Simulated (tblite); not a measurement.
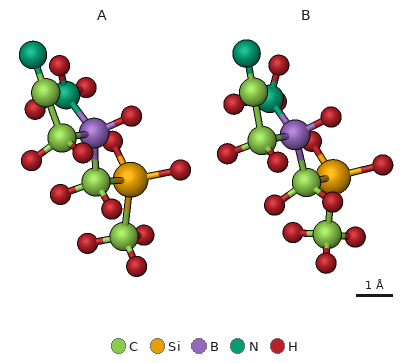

Two geometries of C4H13BN2Si, drawn at one scale. One is the start of a relaxation, the other its converged end. The picture is a ball-and-stick view, seen from a free direction.

Level of theory: tblite, GFN2-xTB geometry optimisation, gas phase. 

Which geometry has the lower energy?

Answer. Structure A is the relaxed one. An H atom moves most after the best rigid fit: 0.59 Å. By element the largest moves are H 0.59 Å, N 0.29 Å, C 0.20 Å, B 0.11 Å, Si 0.09 Å. Among the contacts that change: B–N 1.538 → 1.640 Å, C–Si 1.822 → 1.895 Å, B–C 1.601 → 1.659 Å, C–C 1.473 → 1.422 Å. Among the angles between lasting bonds that change: H–C–H 115.2° → 107.6°, C–B–N 113.4° → 106.4°, H–C–H 114.4° → 107.7°. Among other motions, groups turn about B–N by about 35°, C–Si by about 25°. The energy falls by 0.757 eV in 103 geometry steps.

The GFN2-xTB geometry optimisation behind this (21 atoms in its input) took 0.85 s of wall time on one thread of Arm Neoverse V1, with a peak memory of 0.18 GiB. The host was shared with other jobs, which can slow a run.
